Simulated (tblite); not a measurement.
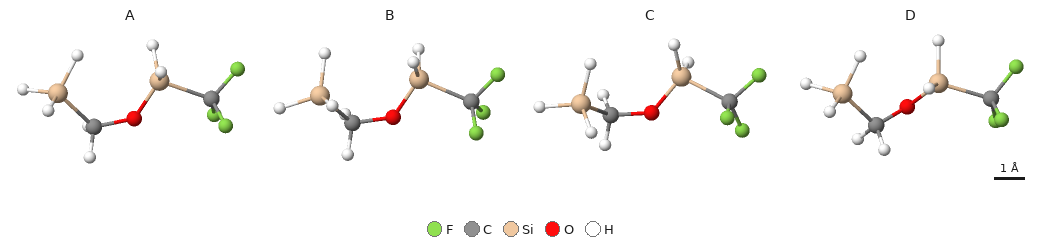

4 geometries from one relaxation of C$_{2}$H$_{7}$F$_{3}$OSi$_{2}$, in shuffled order. A ball-and-stick model, seen at a tilt.

The calculation used GFN2-xTB geometry optimisation, gas phase in tblite 0.8.0. 

> Order the frames from highest to lowest energy.

D, A, B, C. They are steps 0, 61, 127, 182, at +0.924 eV, +0.077 eV, +0.018 eV relative to the last. After 182 geometry steps the energy has fallen by 0.924 eV. The atom that moves furthest after the best rigid fit is an H atom (1.77 Å). Largest moves by element: H 1.77 Å, F 0.78 Å, O 0.70 Å, Si 0.56 Å, C 0.44 Å. Some distances before and after: Si–Si 3.330 → 3.820 Å, O–Si 1.687 → 1.597 Å, C–Si 1.835 → 1.915 Å, C–Si 1.877 → 1.932 Å. Bond angles that change, for instance: Si–O–C 116.4° → 131.0°, C–Si–O 112.8° → 100.6°, O–C–H 114.5° → 106.3°. Among other motions, groups turn about C–O by about 145°, C–Si by about 75°, O–Si by about 55°. The run took 2.2 s on 1 thread of Intel(R) Xeon(R) Platinum 8259CL CPU @ 2.50GHz, with other jobs on the host.
